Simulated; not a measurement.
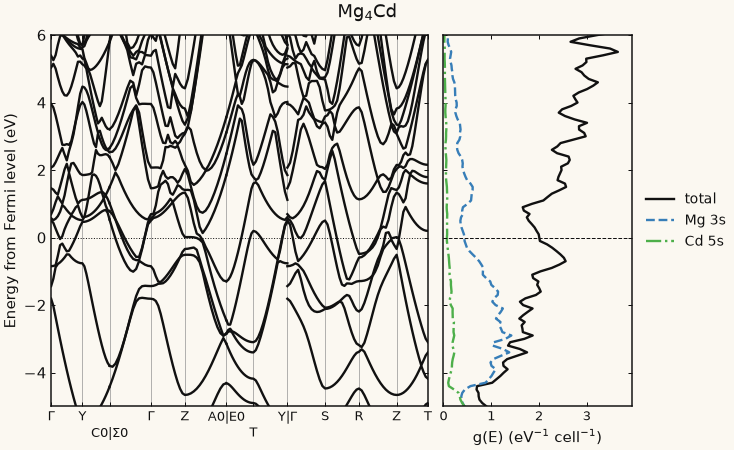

Band structure and density of states. Energies are counted from the Fermi level. The partial curves are projected on Löwdin-orthogonalised atomic shells; they sum to less than the total at higher energies, where shells without a projector contribute.

System: Mg$_{4}$Cd, space group Cmmm, 5 atoms in the cell.

```cif
data_structure
_symmetry_space_group_name_H-M 'P 1'
_symmetry_Int_Tables_number 1
_cell_length_a 5.7891
_cell_length_b 5.7891
_cell_length_c 4.8560
_cell_angle_alpha 90.000
_cell_angle_beta 90.000
_cell_angle_gamma 130.890
_cell_volume 123.03
loop_
_atom_site_label
_atom_site_type_symbol
_atom_site_fract_x
_atom_site_fract_y
_atom_site_fract_z
_atom_site_occupancy
Mg1 Mg 0.65064 0.34936 0.00000 1
Mg2 Mg 0.84475 0.15525 0.50000 1
Mg3 Mg 0.34936 0.65064 0.00000 1
Mg4 Mg 0.15525 0.84475 0.50000 1
Cd1 Cd 0.50000 0.50000 0.50000 1
```

Method: DFT PBE, scalar-relativistic, plane waves, PAW, no spin polarisation, 8×8×8 k mesh, Gaussian smearing of 0.1 eV.

### Does this material conduct, going by its bands?

A metal: 4 bands cross the Fermi level along this path.

### Which levels at T lie nearest to the Fermi level?

At T the nearest levels lie 3.10 eV below and 0.20 eV above the Fermi level.

### What is the density of states at the Fermi level?

The density of states at the Fermi level is about 2 per eV and cell (mean within 0.25 eV), or 0.41 per atom.

The structure is an invented one, so it need not be a known or stable phase.

Run time: the PBE single point behind this (5 atoms in its input) needed 63 s of wall time on one thread of AMD EPYC 9R45 (Zen 5), with a peak memory of 0.87 GiB. The command was `dft run input.yaml --threads 1 --pin off --max-ram 3072MiB --backend cpu --events-out ev --progress --plain --runs-dir out`. The host was shared with other jobs. The program was a development build.
